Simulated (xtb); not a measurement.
Run report: C3H9ClGe, geometry relaxation (part 1 of 3)

- system: C3H9ClGe, SMILES [CH3][Ge]([CH3])([CH3])[Cl]
- method: GFN2-xTB (xtb 6.7.1 later snapshot)

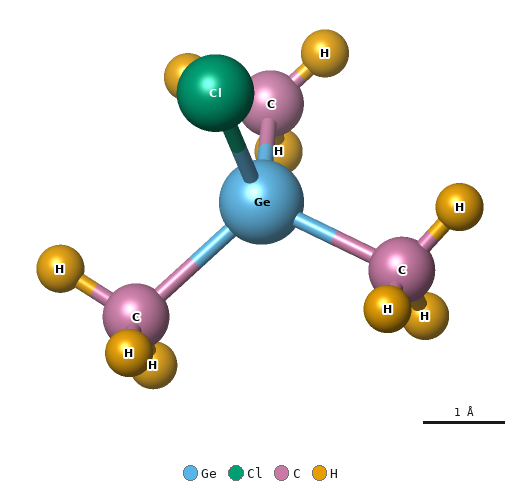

Figure 1. The input geometry (ball-and-stick view, seen at a tilt). Sticks mark near contacts.

Input file (input.xyz)
```
14
C3H9ClGe
Ge     0.043010     0.036520     0.330580
Cl     0.046010     0.038570     2.607560
C      2.036830    -0.078190    -0.136360
H      2.534050     0.788050     0.275820
H      1.990250     0.026030    -1.247230
H      2.346980    -0.856160     0.169880
C     -0.879890     1.704660    -0.120780
H     -1.915490     1.553590     0.208930
H     -1.066870     1.688600    -1.172660
H     -0.437000     2.486120     0.112290
C     -0.983920    -1.747490    -0.202570
H     -1.993010    -1.670020     0.293660
H     -0.493030    -2.560310     0.278850
H     -1.001690    -1.782910    -1.176380
```

Command:
```bash
xtb input.xyz -c 0 -o crude --gfn 2 > xtb.out 2> xtb.err
```

The program's output
```
* xtb version 6.7.1
   ID    Z sym.   atoms
    1   32 Ge     1
    2   17 Cl     2
    3    6 C      3, 7, 11
    4    1 H      4-6, 8-10, 12-14

           -------------------------------------------------
          |                Calculation Setup                |
           -------------------------------------------------

          program call               : xtb input.xyz -c 0 -o crude --gfn 2
          coordinate file            : input.xyz
          omp threads                :                     1

           -------------------------------------------------
          |                 G F N 2 - x T B                 |
           -------------------------------------------------

      * Hamiltonian:
        H0-scaling (s, p, d)           1.850000    2.230000    2.230000
        zeta-weighting                 0.500000
      * Dispersion:
        s8                             2.700000
        a1                             0.520000
        a2                             5.000000
        s9                             5.000000
      * Repulsion:
        kExp                           1.500000    1.000000
        rExp                           1.000000
      * Coulomb:
        alpha                          2.000000
        third order                    shell-resolved
        anisotropic                    true
        a3                             3.000000
        a5                             4.000000
        cn-shift                       1.200000
        cn-exp                         4.000000
        max-rad                        5.000000

          ...................................................
          :                      SETUP                      :
          :.................................................:
          :  # basis functions                  41          :
          :  # atomic orbitals                  39          :
          :  # shells                           21          :
          :  # electrons                        32          :
          :  max. iterations                   250          :
          :  Hamiltonian                  GFN2-xTB          :
          :  restarted?                      false          :
          :  GBSA solvation                  false          :
          :  PC potential                    false          :
          :  electronic temp.          300.0000000     K    :
          :  accuracy                    1.0000000          :
          :  -> integral cutoff          0.2500000E+02      :
          :  -> integral neglect         0.1000000E-07      :
          :  -> SCF convergence          0.1000000E-05 Eh   :
          :  -> wf. convergence          0.1000000E-03 e    :
          :  Broyden damping             0.4000000          :
          :  net charge                          0          :
          :  unpaired electrons                  0          :
          ...................................................

 iter      E             dE          RMSdq      gap      omega  full diag
   1    -17.4945180 -0.174945E+02  0.428E+00    5.87       0.0  T
   2    -17.2624082  0.232110E+00  0.587E+00    6.47       1.0  T
   3    -17.7293571 -0.466949E+00  0.242E+00    5.84       1.0  T
   4    -17.6541340  0.752232E-01  0.255E+00    5.95       1.0  T
   5    -17.7302092 -0.760752E-01  0.189E-01    5.75       1.0  T
   6    -17.7304648 -0.255590E-03  0.112E-01    5.76       1.0  T
   7    -17.7304550  0.978861E-05  0.597E-02    5.77       1.0  T
   8    -17.7304698 -0.148001E-04  0.915E-03    5.76       2.9  T
   9    -17.7304700 -0.193186E-06  0.787E-03    5.76       3.4  T
  10    -17.7304701 -0.127703E-06  0.469E-03    5.76       5.7  T
  11    -17.7304702 -0.457639E-07  0.302E-03    5.76       8.8  T
  12    -17.7304702 -0.274517E-07  0.152E-03    5.76      17.5  T
  13    -17.7304702 -0.345781E-08  0.267E-04    5.76     100.1  T
  14    -17.7304702 -0.948361E-10  0.123E-04    5.76     217.1  T

   *** convergence criteria satisfied after 14 iterations ***

         #    Occupation            Energy/Eh            Energy/eV
      -------------------------------------------------------------
         1        2.0000           -1.0184563             -27.7136
       ...           ...                  ...                  ...
        10        2.0000           -0.4778223             -13.0022
        11        2.0000           -0.4738558             -12.8943
        12        2.0000           -0.4277059             -11.6385
        13        2.0000           -0.4192042             -11.4071
        14        2.0000           -0.4173969             -11.3579
        15        2.0000           -0.3962194             -10.7817
        16        2.0000           -0.3934658             -10.7067 (HOMO)
        17                         -0.1817564              -4.9458 (LUMO)
        18                         -0.1289389              -3.5086
        19                         -0.0650110              -1.7690
        20                         -0.0310332              -0.8445
        21                          0.0620189               1.6876
       ...                                ...                  ...
        39                          1.1415154              31.0622
      -------------------------------------------------------------
                  HL-Gap            0.2117094 Eh            5.7609 eV
             Fermi-level           -0.2876111 Eh           -7.8263 eV

 SCC (total)                   0 d,  0 h,  0 min,  0.009 sec
 SCC setup                      ...        0 min,  0.000 sec (  0.875%)
 Dispersion                     ...        0 min,  0.000 sec (  0.586%)
 classical contributions        ...        0 min,  0.000 sec (  0.120%)
 integral evaluation            ...        0 min,  0.001 sec ( 12.072%)
 iterations                     ...        0 min,  0.005 sec ( 61.495%)
 molecular gradient             ...        0 min,  0.002 sec ( 23.848%)
 printout                       ...        0 min,  0.000 sec (  0.876%)

         :::::::::::::::::::::::::::::::::::::::::::::::::::::
         ::                     SUMMARY                     ::
         :::::::::::::::::::::::::::::::::::::::::::::::::::::
         :: total energy             -17.444810352858 Eh    ::
         :: gradient norm              0.443048184396 Eh/a0 ::
         :: HOMO-LUMO gap              5.760905744531 eV    ::
         ::.................................................::
         :: SCC energy               -17.730425759397 Eh    ::
         :: -> isotropic ES            0.006274520217 Eh    ::
         :: -> anisotropic ES          0.002726532718 Eh    ::
         :: -> anisotropic XC          0.007016690098 Eh    ::
         :: -> dispersion             -0.008558557699 Eh    ::
         :: repulsion energy           0.285615406539 Eh    ::
         :: add. restraining           0.000000000000 Eh    ::
         :: total charge              -0.000000000000 e     ::
         :::::::::::::::::::::::::::::::::::::::::::::::::::::

      -----------------------------------------------------------
     |                   =====================                   |
     |                        A N C O P T                        |
     |                   =====================                   |
     |               Approximate Normal Coordinate               |
     |                Rational Function Optimizer                |
      -----------------------------------------------------------

          ...................................................
          :                      SETUP                      :
          :.................................................:
          :   optimization level             crude          :
          :   max. optcycles                   200          :
          :   ANC micro-cycles                  20          :
          :   degrees of freedom                36          :
          :.................................................:
          :   RF solver                   davidson          :
          :   write xtbopt.log                true          :
          :   linear?                        false          :
          :   energy convergence         0.5000000E-03 Eh   :
          :   grad. convergence          0.1000000E-01 Eh/α :
          :   maximum RF displ.          1.0000000          :
          :   Hlow (freq-cutoff)         0.1000000E-01      :
          :   Hmax (freq-cutoff)         5.0000000          :
          :   S6 in model hess.         20.0000000          :
          ...................................................

generating ANC from exact Hessian ...
Using Lindh-Hessian (1995)
 Shifting diagonal of input Hessian by    8.8996100043286820E-003
 Lowest  eigenvalues of input Hessian
    0.000000    0.000000    0.000000    0.000000    0.000000    0.000000
    0.010000    0.010059    0.010876    0.010972    0.011164    0.011354
    0.011733    0.012179    0.019382    0.022820    0.024594    0.030810
 Highest eigenvalues
    1.100049    1.103089    1.194800    1.441808    1.625253    1.719465

........................................................................
.............................. CYCLE    1 ..............................
........................................................................

 iter      E             dE          RMSdq      gap      omega  full diag
   1    -17.7304702 -0.177305E+02  0.682E-05    5.76       0.0  T
   2    -17.7304702  0.199485E-10  0.668E-05    5.76     400.2  T
   3    -17.7304702 -0.408420E-10  0.428E-05    5.76     624.6  T
     SCC iter.                  ...        0 min,  0.001 sec
     gradient                   ...        0 min,  0.002 sec
 * total energy  :   -17.4448104 Eh     change       -0.6727774E-10 Eh
   gradient norm :     0.4430482 Eh/α   predicted     0.0000000E+00 (-100.00%)
   displ. norm   :     0.3450157 α      lambda       -0.1293206E+00
   maximum displ.:     0.1757209 α      in ANC's #36, #35, #17, ...

........................................................................
.............................. CYCLE    2 ..............................
........................................................................

 iter      E             dE          RMSdq      gap      omega  full diag
   1    -17.7060415 -0.177060E+02  0.703E-01    6.36       0.0  T
   2    -17.7062857 -0.244185E-03  0.472E-01    6.43       1.0  T
   3    -17.7062360  0.497054E-04  0.269E-01    6.46       1.0  T
   4    -17.7047212  0.151486E-02  0.324E-01    6.45       1.0  T
   5    -17.7064025 -0.168135E-02  0.877E-02    6.47       1.0  T
   6    -17.7064156 -0.130433E-04  0.297E-02    6.47       1.0  T
   7    -17.7064174 -0.180750E-05  0.214E-02    6.46       1.2  T
   8    -17.7064189 -0.151980E-05  0.109E-02    6.46       2.5  T
   9    -17.7064194 -0.493098E-06  0.416E-03    6.46       6.4  T
  10    -17.7064194 -0.566838E-07  0.211E-03    6.46      12.6  T
  11    -17.7064194 -0.524444E-08  0.698E-04    6.46      38.3  T
  12    -17.7064194 -0.804313E-09  0.355E-04    6.46      75.3  T
     SCC iter.                  ...        0 min,  0.004 sec
     gradient                   ...        0 min,  0.002 sec
 * total energy  :   -17.5163016 Eh     change       -0.7149120E-01 Eh
   gradient norm :     0.0893915 Eh/α   predicted    -0.7235723E-01 (   1.21%)
   displ. norm   :     0.2546957 α      lambda       -0.1191620E-01
   maximum displ.:     0.1237808 α      in ANC's #13, #17, #10, ...

........................................................................
.............................. CYCLE    3 ..............................
........................................................................

 iter      E             dE          RMSdq      gap      omega  full diag
   1    -17.7035081 -0.177035E+02  0.570E-01    7.08       0.0  T
   2    -17.7033582  0.149874E-03  0.386E-01    7.09       1.0  T
   3    -17.7022283  0.112992E-02  0.279E-01    7.12       1.0  T
   4    -17.7031802 -0.951935E-03  0.170E-01    7.10       1.0  T
   5    -17.7037326 -0.552332E-03  0.318E-02    7.11       1.0  T
   6    -17.7037337 -0.110428E-05  0.251E-02    7.11       1.1  T
   7    -17.7037365 -0.281596E-05  0.157E-02    7.11       1.7  T
   8    -17.7037373 -0.822481E-06  0.657E-03    7.10       4.1  T
   9    -17.7037375 -0.232887E-06  0.983E-04    7.10      27.2  T
  10    -17.7037375 -0.128298E-08  0.393E-04    7.10      68.1  T
     SCC iter.                  ...        0 min,  0.003 sec
     gradient                   ...        0 min,  0.002 sec
 * total energy  :   -17.5238009 Eh     change       -0.7499295E-02 Eh
   gradient norm :     0.0306557 Eh/α   predicted    -0.6344600E-02 ( -15.40%)
   displ. norm   :     0.1233375 α      lambda       -0.2004425E-02
   maximum displ.:     0.0426173 α      in ANC's #18, #6, #11, ...

........................................................................
.............................. CYCLE    4 ..............................
........................................................................

 iter      E             dE          RMSdq      gap      omega  full diag
   1    -17.7001278 -0.177001E+02  0.223E-01    7.16       0.0  T
   2    -17.7001469 -0.191023E-04  0.172E-01    7.14       1.0  T
   3    -17.7001105  0.363470E-04  0.116E-01    7.15       1.0  T
   4    -17.6998703  0.240220E-03  0.106E-01    7.13       1.0  T
   5    -17.7001652 -0.294878E-03  0.258E-02    7.14       1.0  T
   6    -17.7001676 -0.239034E-05  0.105E-02    7.14       2.5  T
   7    -17.7001680 -0.421708E-06  0.851E-03    7.14       3.1  T
   8    -17.7001683 -0.297519E-06  0.339E-03    7.15       7.9  T
   9    -17.7001683 -0.228830E-07  0.156E-03    7.15      17.2  T
  10    -17.7001683 -0.515834E-08  0.390E-04    7.15      68.5  T
  11    -17.7001683 -0.216996E-09  0.197E-04    7.15     135.6  T
     SCC iter.                  ...        0 min,  0.004 sec
     gradient                   ...        0 min,  0.002 sec
 * total energy  :   -17.5246886 Eh     change       -0.8877289E-03 Eh
   gradient norm :     0.0081814 Eh/α   predicted    -0.1017459E-02 (  14.61%)
   displ. norm   :     0.0588920 α      lambda       -0.2630528E-03
   maximum displ.:     0.0264836 α      in ANC's #2, #15, #11, ...

........................................................................
.............................. CYCLE    5 ..............................
........................................................................

 iter      E             dE          RMSdq      gap      omega  full diag
   1    -17.7005612 -0.177006E+02  0.127E-01    7.22       0.0  T
   2    -17.7005711 -0.986828E-05  0.993E-02    7.23       1.0  T
   3    -17.7005715 -0.413025E-06  0.605E-02    7.23       1.0  T
   4    -17.7005016  0.699163E-04  0.622E-02    7.23       1.0  T
   5    -17.7005766 -0.750575E-04  0.138E-02    7.23       1.9  T
   6    -17.7005770 -0.402241E-06  0.735E-03    7.23       3.6  T
   7    -17.7005772 -0.193353E-06  0.636E-03    7.23       4.2  T
   8    -17.7005774 -0.160821E-06  0.148E-03    7.23      18.1  T
   9    -17.7005774 -0.675418E-08  0.440E-04    7.23      60.7  T
  10    -17.7005774 -0.582325E-09  0.196E-04    7.23     136.6  T
     SCC iter.                  ...        0 min,  0.003 sec
     gradient                   ...        0 min,  0.002 sec
 * total energy  :   -17.5248145 Eh     change       -0.1258864E-03 Eh
   gradient norm :     0.0031751 Eh/α   predicted    -0.1319832E-03 (   4.84%)
   displ. norm   :     0.0438149 α      lambda       -0.5058884E-04
   maximum displ.:     0.0292253 α      in ANC's #6, #1, #8, ...

   *** GEOMETRY OPTIMIZATION CONVERGED AFTER 5 ITERATIONS ***

------------------------------------------------------------------------
 total energy gain   :        -0.0800041 Eh      -50.2033 kcal/mol
 total RMSD          :         0.1612519 a0        0.0853 Å
 total power (kW/mol):       -42.0101539 (step)-6069.5795 (real)
------------------------------------------------------------------------

 ANCopt (total)                0 d,  0 h,  0 min,  0.035 sec
 optimizer setup                ...        0 min,  0.000 sec (  0.215%)
 model hessian                  ...        0 min,  0.001 sec (  4.127%)
 ANC generation                 ...        0 min,  0.000 sec (  0.651%)
 coordinate transformation      ...        0 min,  0.000 sec (  0.098%)
 single point calculation       ...        0 min,  0.031 sec ( 88.951%)
 optimization log               ...        0 min,  0.000 sec (  1.003%)
 hessian update                 ...        0 min,  0.000 sec (  0.115%)
 rational function              ...        0 min,  0.000 sec (  1.263%)

================
 final structure:
================
```

The xtb run behind this (14 atoms in its input) took 0.07 s on one thread of Arm Neoverse V1. The host was shared with other jobs.
